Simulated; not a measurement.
Molecular dynamics, with input and output: InSiH₅Cl₂O (part 1 of 5)

InSiH₅Cl₂O, computed with RKS B3LYP-D4/def2-SVP.

It belongs to a series of runs on one base structure; here: dynamics from the highest image of the converged band. Figures and captions count atoms from 1; the log counts them from 0 in places.

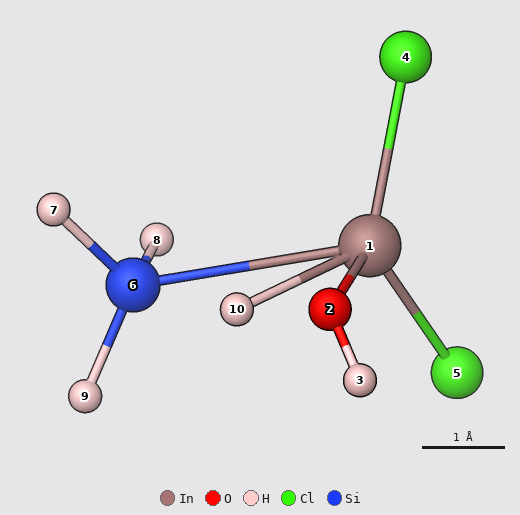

The starting structure (ball-and-stick view, seen at a tilt; atoms are numbered from 1 in the order of the input). Sticks mark near contacts.

Input file
```yaml
crystal:
  periodic: [false, false, false]
  atoms:
    - { symbol: In, position_ang: [0.151658, 0.187095, -0.058696] }
    - { symbol: O, position_ang: [-0.007386, -0.230787, 2.017352] }
    - { symbol: H, position_ang: [-0.863928, -0.534806, 2.364661] }
    - { symbol: Cl, position_ang: [2.143814, -0.498632, -1.087191] }
    - { symbol: Cl, position_ang: [-1.913592, 0.217029, -1.182638] }
    - { symbol: Si, position_ang: [0.54106, 2.765815, 1.272759] }
    - { symbol: H, position_ang: [1.827567, 3.126901, 1.93098] }
    - { symbol: H, position_ang: [0.671247, 3.111536, -0.183881] }
    - { symbol: H, position_ang: [-0.592687, 3.57569, 1.803926] }
    - { symbol: H, position_ang: [0.159448, 1.121659, 1.859327] }
basis:
  gaussian: { orbitals: def2-SVP }
hamiltonian:
  xc: b3lyp
  dispersion: d4
md:
  timestep: 0.5
  n_steps: 200
  ensemble: nve
  temperature: 300.0
  initial_velocities: maxwell_boltzmann
  seed: 2456
```

Command:
```bash
dft run input.yaml --threads 4 --pin off --max-ram 5120MiB --backend cpu --events-out ev --progress --plain --runs-dir out
```

Log
```
Engine: dft, x86_64-unknown-linux-gnu
Functional definition: B3LYP
  parameter a0 = 0.2
  parameter ax = 0.72
  parameter ac = 0.81
  exchange = (1 - a0 - ax)*slater_x + ax*b88_x + a0*exact_x
  correlation = (1 - ac)*vwn_rpa_c + ac*lyp_c
1290 factors; integrals over basis functions are off by at most 3.6e-4 eV
mean field evaluation 1: about -40211.7570 eV, gradient 5.6e1 eV
mean field evaluation 2: about -40175.6662 eV, gradient 1.4e2 eV
mean field evaluation 4: about -40217.6605 eV, gradient 9.8e0 eV
mean field evaluation 8: about -40217.9125 eV, gradient 4.6e-1 eV
mean field evaluation 16: about -40217.9131 eV, gradient 1.6e-5 eV
mean field -40217.91305116 eV, -1477.9810439494 hartree, gradient 1.6e-5 eV, S^2 0.000000; 0 other end points of the search recorded, 0 dependent functions left out
the calculation of the forces begins
reference -40217.91335819 eV, -1477.9810552328 hartree; 41, 41 occupied and 78, 78 virtual orbitals, 1290 factors
md step     0: t =     0.00 fs  T =   300.0 K  F+E_penalty+E_count = -40218.33971820 eV  E_kin = 0.310224 eV  conserved = -40218.02949420 eV  (27 SCF iters)
these checks for a lower state are left out or cut short: starts, cluster_reference, orbital_swaps, neighbouring_geometries, increment
1290 factors; integrals over basis functions are off by at most 3.6e-4 eV
mean field -40217.90965645 eV, -1477.9809191961 hartree, gradient 6.5e-6 eV, S^2 0.000000; 0 other end points of the search recorded, 0 dependent functions left out
the calculation of the forces begins
reference -40217.90996384 eV, -1477.9809304928 hartree; 41, 41 occupied and 78, 78 virtual orbitals, 1290 factors
md step     1: t =     0.50 fs  T =   296.5 K  F+E_penalty+E_count = -40218.33598140 eV  E_kin = 0.306568 eV  conserved = -40218.02941328 eV  (29 SCF iters, 3 dispersion substeps)
[... from here on the SCF iterations and repeated set-up lines of each step are left out, up to the last step ...]
md step     2: t =     1.00 fs  T =   286.3 K  F+E_penalty+E_count = -40218.32526296 eV  E_kin = 0.296037 eV  conserved = -40218.02922589 eV  (29 SCF iters, 3 dispersion substeps)
md step     3: t =     1.50 fs  T =   272.2 K  F+E_penalty+E_count = -40218.31047060 eV  E_kin = 0.281466 eV  conserved = -40218.02900463 eV  (29 SCF iters, 3 dispersion substeps)
md step     4: t =     2.00 fs  T =   257.5 K  F+E_penalty+E_count = -40218.29507019 eV  E_kin = 0.266253 eV  conserved = -40218.02881758 eV  (29 SCF iters, 3 dispersion substeps)
md step     5: t =     2.50 fs  T =   244.9 K  F+E_penalty+E_count = -40218.28200579 eV  E_kin = 0.253296 eV  conserved = -40218.02870966 eV  (29 SCF iters, 3 dispersion substeps)
md step     6: t =     3.00 fs  T =   236.2 K  F+E_penalty+E_count = -40218.27297341 eV  E_kin = 0.244276 eV  conserved = -40218.02869733 eV  (29 SCF iters, 3 dispersion substeps)
md step     7: t =     3.50 fs  T =   231.5 K  F+E_penalty+E_count = -40218.26815329 eV  E_kin = 0.239385 eV  conserved = -40218.02876782 eV  (29 SCF iters, 3 dispersion substeps)
md step     8: t =     4.00 fs  T =   229.7 K  F+E_penalty+E_count = -40218.26642476 eV  E_kin = 0.237545 eV  conserved = -40218.02887973 eV  (29 SCF iters, 3 dispersion substeps)
md step     9: t =     4.50 fs  T =   229.3 K  F+E_penalty+E_count = -40218.26603924 eV  E_kin = 0.237069 eV  conserved = -40218.02897008 eV  (29 SCF iters, 3 dispersion substeps)
md step    10: t =     5.00 fs  T =   228.8 K  F+E_penalty+E_count = -40218.26561446 eV  E_kin = 0.236637 eV  conserved = -40218.02897728 eV  (29 SCF iters, 3 dispersion substeps)
md step    11: t =     5.50 fs  T =   228.4 K  F+E_penalty+E_count = -40218.26508700 eV  E_kin = 0.236212 eV  conserved = -40218.02887547 eV  (29 SCF iters, 3 dispersion substeps)
md step    12: t =     6.00 fs  T =   229.5 K  F+E_penalty+E_count = -40218.26606439 eV  E_kin = 0.237354 eV  conserved = -40218.02871072 eV  (28 SCF iters, 3 dispersion substeps)
md step    13: t =     6.50 fs  T =   234.5 K  F+E_penalty+E_count = -40218.27109340 eV  E_kin = 0.242501 eV  conserved = -40218.02859224 eV  (28 SCF iters, 3 dispersion substeps)
md step    14: t =     7.00 fs  T =   245.0 K  F+E_penalty+E_count = -40218.28200794 eV  E_kin = 0.253382 eV  conserved = -40218.02862626 eV  (28 SCF iters, 3 dispersion substeps)
md step    15: t =     7.50 fs  T =   260.6 K  F+E_penalty+E_count = -40218.29836072 eV  E_kin = 0.269528 eV  conserved = -40218.02883314 eV  (28 SCF iters, 3 dispersion substeps)
md step    16: t =     8.00 fs  T =   278.5 K  F+E_penalty+E_count = -40218.31713398 eV  E_kin = 0.288005 eV  conserved = -40218.02912927 eV  (28 SCF iters, 3 dispersion substeps)
md step    17: t =     8.50 fs  T =   294.6 K  F+E_penalty+E_count = -40218.33399803 eV  E_kin = 0.304608 eV  conserved = -40218.02939003 eV  (28 SCF iters, 3 dispersion substeps)
md step    18: t =     9.00 fs  T =   305.3 K  F+E_penalty+E_count = -40218.34519701 eV  E_kin = 0.315665 eV  conserved = -40218.02953246 eV  (27 SCF iters, 3 dispersion substeps)
md step    19: t =     9.50 fs  T =   308.8 K  F+E_penalty+E_count = -40218.34884506 eV  E_kin = 0.319298 eV  conserved = -40218.02954755 eV  (28 SCF iters, 3 dispersion substeps)
md step    20: t =    10.00 fs  T =   305.2 K  F+E_penalty+E_count = -40218.34511711 eV  E_kin = 0.315641 eV  conserved = -40218.02947639 eV  (28 SCF iters, 3 dispersion substeps)
md step    21: t =    10.50 fs  T =   296.2 K  F+E_penalty+E_count = -40218.33564304 eV  E_kin = 0.306276 eV  conserved = -40218.02936673 eV  (28 SCF iters, 3 dispersion substeps)
md step    22: t =    11.00 fs  T =   283.8 K  F+E_penalty+E_count = -40218.32272965 eV  E_kin = 0.293481 eV  conserved = -40218.02924876 eV  (28 SCF iters, 3 dispersion substeps)
md step    23: t =    11.50 fs  T =   270.5 K  F+E_penalty+E_count = -40218.30883176 eV  E_kin = 0.279704 eV  conserved = -40218.02912793 eV  (28 SCF iters, 3 dispersion substeps)
md step    24: t =    12.00 fs  T =   258.6 K  F+E_penalty+E_count = -40218.29637171 eV  E_kin = 0.267371 eV  conserved = -40218.02900108 eV  (28 SCF iters, 3 dispersion substeps)
md step    25: t =    12.50 fs  T =   250.3 K  F+E_penalty+E_count = -40218.28772490 eV  E_kin = 0.258853 eV  conserved = -40218.02887196 eV  (28 SCF iters, 3 dispersion substeps)
md step    26: t =    13.00 fs  T =   247.9 K  F+E_penalty+E_count = -40218.28513964 eV  E_kin = 0.256381 eV  conserved = -40218.02875900 eV  (28 SCF iters, 3 dispersion substeps)
md step    27: t =    13.50 fs  T =   253.2 K  F+E_penalty+E_count = -40218.29048077 eV  E_kin = 0.261794 eV  conserved = -40218.02868720 eV  (29 SCF iters, 3 dispersion substeps)
md step    28: t =    14.00 fs  T =   267.1 K  F+E_penalty+E_count = -40218.30489114 eV  E_kin = 0.276215 eV  conserved = -40218.02867641 eV  (28 SCF iters, 3 dispersion substeps)
md step    29: t =    14.50 fs  T =   289.9 K  F+E_penalty+E_count = -40218.32851312 eV  E_kin = 0.299772 eV  conserved = -40218.02874064 eV  (28 SCF iters, 3 dispersion substeps)
md step    30: t =    15.00 fs  T =   320.4 K  F+E_penalty+E_count = -40218.36025413 eV  E_kin = 0.331355 eV  conserved = -40218.02889896 eV  (29 SCF iters, 3 dispersion substeps)
md step    31: t =    15.50 fs  T =   356.2 K  F+E_penalty+E_count = -40218.39747685 eV  E_kin = 0.368310 eV  conserved = -40218.02916718 eV  (29 SCF iters, 3 dispersion substeps)
md step    32: t =    16.00 fs  T =   392.9 K  F+E_penalty+E_count = -40218.43579192 eV  E_kin = 0.406273 eV  conserved = -40218.02951878 eV  (29 SCF iters, 3 dispersion substeps)
md step    33: t =    16.50 fs  T =   425.2 K  F+E_penalty+E_count = -40218.46952428 eV  E_kin = 0.439666 eV  conserved = -40218.02985805 eV  (29 SCF iters, 3 dispersion substeps)
md step    34: t =    17.00 fs  T =   447.9 K  F+E_penalty+E_count = -40218.49319003 eV  E_kin = 0.463130 eV  conserved = -40218.03005983 eV  (29 SCF iters, 3 dispersion substeps)
md step    35: t =    17.50 fs  T =   457.8 K  F+E_penalty+E_count = -40218.50341918 eV  E_kin = 0.473376 eV  conserved = -40218.03004312 eV  (28 SCF iters, 3 dispersion substeps)
md step    36: t =    18.00 fs  T =   454.9 K  F+E_penalty+E_count = -40218.50023177 eV  E_kin = 0.470417 eV  conserved = -40218.02981523 eV  (28 SCF iters, 3 dispersion substeps)
md step    37: t =    18.50 fs  T =   442.5 K  F+E_penalty+E_count = -40218.48699013 eV  E_kin = 0.457536 eV  conserved = -40218.02945399 eV  (28 SCF iters, 3 dispersion substeps)
md step    38: t =    19.00 fs  T =   425.7 K  F+E_penalty+E_count = -40218.46922455 eV  E_kin = 0.440159 eV  conserved = -40218.02906520 eV  (27 SCF iters, 3 dispersion substeps)
md step    39: t =    19.50 fs  T =   410.3 K  F+E_penalty+E_count = -40218.45299902 eV  E_kin = 0.424259 eV  conserved = -40218.02873967 eV  (29 SCF iters, 3 dispersion substeps)
md step    40: t =    20.00 fs  T =   401.2 K  F+E_penalty+E_count = -40218.44344860 eV  E_kin = 0.414912 eV  conserved = -40218.02853623 eV  (29 SCF iters, 3 dispersion substeps)
md step    41: t =    20.50 fs  T =   401.6 K  F+E_penalty+E_count = -40218.44380203 eV  E_kin = 0.415323 eV  conserved = -40218.02847953 eV  (29 SCF iters, 3 dispersion substeps)
md step    42: t =    21.00 fs  T =   412.4 K  F+E_penalty+E_count = -40218.45496788 eV  E_kin = 0.426407 eV  conserved = -40218.02856054 eV  (28 SCF iters, 3 dispersion substeps)
md step    43: t =    21.50 fs  T =   432.2 K  F+E_penalty+E_count = -40218.47567006 eV  E_kin = 0.446929 eV  conserved = -40218.02874083 eV  (29 SCF iters, 3 dispersion substeps)
md step    44: t =    22.00 fs  T =   458.5 K  F+E_penalty+E_count = -40218.50307933 eV  E_kin = 0.474123 eV  conserved = -40218.02895664 eV  (29 SCF iters, 3 dispersion substeps)
md step    45: t =    22.50 fs  T =   488.1 K  F+E_penalty+E_count = -40218.53383196 eV  E_kin = 0.504693 eV  conserved = -40218.02913892 eV  (29 SCF iters, 3 dispersion substeps)
md step    46: t =    23.00 fs  T =   518.2 K  F+E_penalty+E_count = -40218.56512724 eV  E_kin = 0.535884 eV  conserved = -40218.02924324 eV  (29 SCF iters, 3 dispersion substeps)
md step    47: t =    23.50 fs  T =   547.4 K  F+E_penalty+E_count = -40218.59539408 eV  E_kin = 0.566106 eV  conserved = -40218.02928779 eV  (29 SCF iters, 3 dispersion substeps)
md step    48: t =    24.00 fs  T =   575.1 K  F+E_penalty+E_count = -40218.62400611 eV  E_kin = 0.594651 eV  conserved = -40218.02935481 eV  (29 SCF iters, 3 dispersion substeps)
md step    49: t =    24.50 fs  T =   600.1 K  F+E_penalty+E_count = -40218.65006948 eV  E_kin = 0.620540 eV  conserved = -40218.02952920 eV  (29 SCF iters, 3 dispersion substeps)
md step    50: t =    25.00 fs  T =   620.3 K  F+E_penalty+E_count = -40218.67120162 eV  E_kin = 0.641392 eV  conserved = -40218.02980921 eV  (29 SCF iters, 3 dispersion substeps)
md step    51: t =    25.50 fs  T =   632.0 K  F+E_penalty+E_count = -40218.68360633 eV  E_kin = 0.653536 eV  conserved = -40218.03007057 eV  (28 SCF iters, 3 dispersion substeps)
md step    52: t =    26.00 fs  T =   632.3 K  F+E_penalty+E_count = -40218.68393786 eV  E_kin = 0.653807 eV  conserved = -40218.03013038 eV  (28 SCF iters, 3 dispersion substeps)
md step    53: t =    26.50 fs  T =   620.9 K  F+E_penalty+E_count = -40218.67197919 eV  E_kin = 0.642110 eV  conserved = -40218.02986945 eV  (28 SCF iters, 3 dispersion substeps)
md step    54: t =    27.00 fs  T =   602.5 K  F+E_penalty+E_count = -40218.65234809 eV  E_kin = 0.623028 eV  conserved = -40218.02932029 eV  (29 SCF iters, 3 dispersion substeps)
md step    55: t =    27.50 fs  T =   585.3 K  F+E_penalty+E_count = -40218.63393077 eV  E_kin = 0.605261 eV  conserved = -40218.02866940 eV  (29 SCF iters, 3 dispersion substeps)
md step    56: t =    28.00 fs  T =   579.1 K  F+E_penalty+E_count = -40218.62700157 eV  E_kin = 0.598823 eV  conserved = -40218.02817899 eV  (29 SCF iters, 3 dispersion substeps)
md step    57: t =    28.50 fs  T =   591.0 K  F+E_penalty+E_count = -40218.63922893 eV  E_kin = 0.611167 eV  conserved = -40218.02806159 eV  (27 SCF iters, 3 dispersion substeps)
md step    58: t =    29.00 fs  T =   622.8 K  F+E_penalty+E_count = -40218.67244726 eV  E_kin = 0.644073 eV  conserved = -40218.02837456 eV  (29 SCF iters, 3 dispersion substeps)
md step    59: t =    29.50 fs  T =   669.9 K  F+E_penalty+E_count = -40218.72176349 eV  E_kin = 0.692766 eV  conserved = -40218.02899789 eV  (28 SCF iters, 3 dispersion substeps)
md step    60: t =    30.00 fs  T =   723.0 K  F+E_penalty+E_count = -40218.77733997 eV  E_kin = 0.747635 eV  conserved = -40218.02970466 eV  (29 SCF iters, 3 dispersion substeps)
md step    61: t =    30.50 fs  T =   771.3 K  F+E_penalty+E_count = -40218.82784633 eV  E_kin = 0.797580 eV  conserved = -40218.03026674 eV  (29 SCF iters, 3 dispersion substeps)
md step    62: t =    31.00 fs  T =   806.0 K  F+E_penalty+E_count = -40218.86402253 eV  E_kin = 0.833492 eV  conserved = -40218.03053066 eV  (29 SCF iters, 3 dispersion substeps)
md step    63: t =    31.50 fs  T =   822.7 K  F+E_penalty+E_count = -40218.88116590 eV  E_kin = 0.850722 eV  conserved = -40218.03044422 eV  (29 SCF iters, 3 dispersion substeps)
md step    64: t =    32.00 fs  T =   822.0 K  F+E_penalty+E_count = -40218.88002790 eV  E_kin = 0.849965 eV  conserved = -40218.03006279 eV  (28 SCF iters, 3 dispersion substeps)
md step    65: t =    32.50 fs  T =   808.9 K  F+E_penalty+E_count = -40218.86601766 eV  E_kin = 0.836483 eV  conserved = -40218.02953419 eV  (29 SCF iters, 3 dispersion substeps)
md step    66: t =    33.00 fs  T =   790.9 K  F+E_penalty+E_count = -40218.84694419 eV  E_kin = 0.817894 eV  conserved = -40218.02904997 eV  (29 SCF iters, 3 dispersion substeps)
md step    67: t =    33.50 fs  T =   774.9 K  F+E_penalty+E_count = -40218.83007504 eV  E_kin = 0.801314 eV  conserved = -40218.02876118 eV  (29 SCF iters, 3 dispersion substeps)
md step    68: t =    34.00 fs  T =   765.1 K  F+E_penalty+E_count = -40218.81983567 eV  E_kin = 0.791138 eV  conserved = -40218.02869788 eV  (29 SCF iters, 3 dispersion substeps)
md step    69: t =    34.50 fs  T =   762.5 K  F+E_penalty+E_count = -40218.81729166 eV  E_kin = 0.788517 eV  conserved = -40218.02877446 eV  (29 SCF iters, 3 dispersion substeps)
md step    70: t =    35.00 fs  T =   766.4 K  F+E_penalty+E_count = -40218.82136337 eV  E_kin = 0.792492 eV  conserved = -40218.02887160 eV  (28 SCF iters, 3 dispersion substeps)
md step    71: t =    35.50 fs  T =   775.3 K  F+E_penalty+E_count = -40218.83059851 eV  E_kin = 0.801681 eV  conserved = -40218.02891714 eV  (29 SCF iters, 3 dispersion substeps)
md step    72: t =    36.00 fs  T =   788.5 K  F+E_penalty+E_count = -40218.84427809 eV  E_kin = 0.815365 eV  conserved = -40218.02891285 eV  (28 SCF iters, 3 dispersion substeps)
md step    73: t =    36.50 fs  T =   806.1 K  F+E_penalty+E_count = -40218.86243387 eV  E_kin = 0.833528 eV  conserved = -40218.02890591 eV  (28 SCF iters, 3 dispersion substeps)
md step    74: t =    37.00 fs  T =   828.0 K  F+E_penalty+E_count = -40218.88513970 eV  E_kin = 0.856186 eV  conserved = -40218.02895321 eV  (29 SCF iters, 3 dispersion substeps)
md step    75: t =    37.50 fs  T =   853.5 K  F+E_penalty+E_count = -40218.91164438 eV  E_kin = 0.882552 eV  conserved = -40218.02909216 eV  (29 SCF iters, 3 dispersion substeps)
md step    76: t =    38.00 fs  T =   880.4 K  F+E_penalty+E_count = -40218.93977775 eV  E_kin = 0.910447 eV  conserved = -40218.02933085 eV  (27 SCF iters, 3 dispersion substeps)
md step    77: t =    38.50 fs  T =   905.3 K  F+E_penalty+E_count = -40218.96583008 eV  E_kin = 0.936186 eV  conserved = -40218.02964440 eV  (29 SCF iters, 3 dispersion substeps)
md step    78: t =    39.00 fs  T =   923.5 K  F+E_penalty+E_count = -40218.98498873 eV  E_kin = 0.955020 eV  conserved = -40218.02996833 eV  (29 SCF iters, 3 dispersion substeps)
md step    79: t =    39.50 fs  T =   930.5 K  F+E_penalty+E_count = -40218.99238139 eV  E_kin = 0.962178 eV  conserved = -40218.03020380 eV  (29 SCF iters, 3 dispersion substeps)
md step    80: t =    40.00 fs  T =   923.0 K  F+E_penalty+E_count = -40218.98464882 eV  E_kin = 0.954413 eV  conserved = -40218.03023623 eV  (29 SCF iters, 3 dispersion substeps)
md step    81: t =    40.50 fs  T =   901.0 K  F+E_penalty+E_count = -40218.96170540 eV  E_kin = 0.931724 eV  conserved = -40218.02998097 eV  (29 SCF iters, 3 dispersion substeps)
md step    82: t =    41.00 fs  T =   868.9 K  F+E_penalty+E_count = -40218.92793441 eV  E_kin = 0.898480 eV  conserved = -40218.02945437 eV  (29 SCF iters, 3 dispersion substeps)
md step    83: t =    41.50 fs  T =   834.6 K  F+E_penalty+E_count = -40218.89181327 eV  E_kin = 0.863003 eV  conserved = -40218.02881029 eV  (29 SCF iters, 3 dispersion substeps)
md step    84: t =    42.00 fs  T =   807.6 K  F+E_penalty+E_count = -40218.86346661 eV  E_kin = 0.835171 eV  conserved = -40218.02829570 eV  (29 SCF iters, 3 dispersion substeps)
md step    85: t =    42.50 fs  T =   795.7 K  F+E_penalty+E_count = -40218.85091003 eV  E_kin = 0.822792 eV  conserved = -40218.02811790 eV  (28 SCF iters, 3 dispersion substeps)
md step    86: t =    43.00 fs  T =   801.3 K  F+E_penalty+E_count = -40218.85694277 eV  E_kin = 0.828619 eV  conserved = -40218.02832363 eV  (28 SCF iters, 3 dispersion substeps)
md step    87: t =    43.50 fs  T =   821.7 K  F+E_penalty+E_count = -40218.87844508 eV  E_kin = 0.849659 eV  conserved = -40218.02878655 eV  (28 SCF iters, 3 dispersion substeps)
md step    88: t =    44.00 fs  T =   850.0 K  F+E_penalty+E_count = -40218.90826139 eV  E_kin = 0.878961 eV  conserved = -40218.02930021 eV  (27 SCF iters, 3 dispersion substeps)
md step    89: t =    44.50 fs  T =   878.7 K  F+E_penalty+E_count = -40218.93832197 eV  E_kin = 0.908633 eV  conserved = -40218.02968850 eV  (28 SCF iters, 3 dispersion substeps)
md step    90: t =    45.00 fs  T =   901.8 K  F+E_penalty+E_count = -40218.96234967 eV  E_kin = 0.932482 eV  conserved = -40218.02986721 eV  (28 SCF iters, 3 dispersion substeps)
md step    91: t =    45.50 fs  T =   916.1 K  F+E_penalty+E_count = -40218.97719870 eV  E_kin = 0.947353 eV  conserved = -40218.02984590 eV  (29 SCF iters, 3 dispersion substeps)
md step    92: t =    46.00 fs  T =   921.7 K  F+E_penalty+E_count = -40218.98276394 eV  E_kin = 0.953069 eV  conserved = -40218.02969522 eV  (29 SCF iters, 3 dispersion substeps)
md step    93: t =    46.50 fs  T =   920.1 K  F+E_penalty+E_count = -40218.98094738 eV  E_kin = 0.951445 eV  conserved = -40218.02950284 eV  (29 SCF iters, 3 dispersion substeps)
md step    94: t =    47.00 fs  T =   913.9 K  F+E_penalty+E_count = -40218.97433464 eV  E_kin = 0.944996 eV  conserved = -40218.02933901 eV  (28 SCF iters, 3 dispersion substeps)
md step    95: t =    47.50 fs  T =   905.1 K  F+E_penalty+E_count = -40218.96513050 eV  E_kin = 0.935895 eV  conserved = -40218.02923522 eV  (27 SCF iters, 3 dispersion substeps)
md step    96: t =    48.00 fs  T =   895.0 K  F+E_penalty+E_count = -40218.95470074 eV  E_kin = 0.925525 eV  conserved = -40218.02917613 eV  (29 SCF iters, 3 dispersion substeps)
md step    97: t =    48.50 fs  T =   884.6 K  F+E_penalty+E_count = -40218.94383098 eV  E_kin = 0.914722 eV  conserved = -40218.02910862 eV  (29 SCF iters, 3 dispersion substeps)
md step    98: t =    49.00 fs  T =   874.7 K  F+E_penalty+E_count = -40218.93352844 eV  E_kin = 0.904553 eV  conserved = -40218.02897530 eV  (29 SCF iters, 3 dispersion substeps)
md step    99: t =    49.50 fs  T =   867.5 K  F+E_penalty+E_count = -40218.92585254 eV  E_kin = 0.897089 eV  conserved = -40218.02876318 eV  (29 SCF iters, 3 dispersion substeps)
md step   100: t =    50.00 fs  T =   866.0 K  F+E_penalty+E_count = -40218.92404523 eV  E_kin = 0.895506 eV  conserved = -40218.02853945 eV  (29 SCF iters, 3 dispersion substeps)
md step   101: t =    50.50 fs  T =   873.3 K  F+E_penalty+E_count = -40218.93147199 eV  E_kin = 0.903043 eV  conserved = -40218.02842885 eV  (28 SCF iters, 3 dispersion substeps)
md step   102: t =    51.00 fs  T =   890.9 K  F+E_penalty+E_count = -40218.94975399 eV  E_kin = 0.921228 eV  conserved = -40218.02852641 eV  (28 SCF iters, 3 dispersion substeps)
md step   103: t =    51.50 fs  T =   917.3 K  F+E_penalty+E_count = -40218.97737646 eV  E_kin = 0.948561 eV  conserved = -40218.02881506 eV  (29 SCF iters, 3 dispersion substeps)
```

The B3LYP-D4/def2-SVP dynamics run behind this (10 atoms in its input) took 3.4 min on 4 threads of AMD EPYC 9R45 (Zen 5), with a peak memory of 0.35 GiB. The host was shared, so the time is rough. The program was a development build.
